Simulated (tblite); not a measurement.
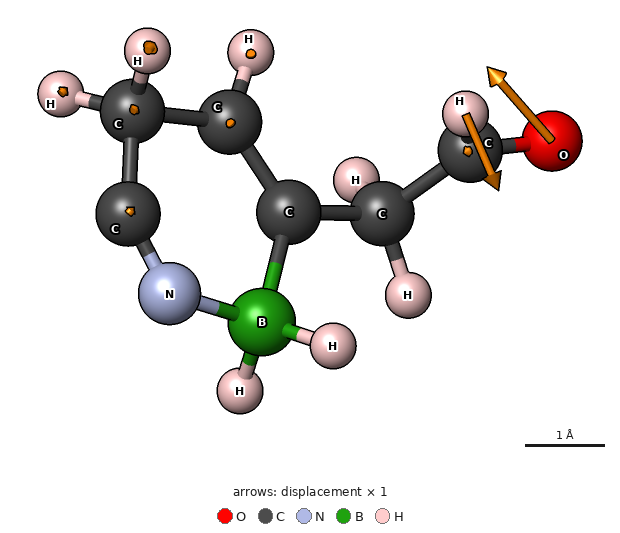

This is a relaxation of C6H8BNO. The starting structure is drawn; orange arrows show the displacements, at their true length. The two geometries are superimposed by the best rigid fit.

The picture is a ball-and-stick view, seen at a tilt.

Method: GFN2-xTB geometry optimisation, gas phase in tblite 0.8.0. 

What did the optimiser do to the structure, and how much energy did it gain?

Answer. The O atom moves most after the best rigid fit: 1.33 Å. Largest moves by element: O 1.33 Å, H 1.08 Å, C 0.13 Å, B 0.09 Å, N 0.08 Å. Among the contacts that change: B–N 1.478 → 1.583 Å, C–C 1.385 → 1.329 Å, B–C 1.667 → 1.631 Å, C–O 1.233 → 1.200 Å. Bond angles that change, for instance: C–C–H 121.4° → 113.5°, C–C–C 110.8° → 104.7°, O–C–C 119.6° → 125.2°. Among other motions, torsion angles change about C–C by about 75°. The energy falls by 0.435 eV in 124 geometry steps. The run took 1.4 s on 1 thread of Arm Neoverse N1, on a shared host.
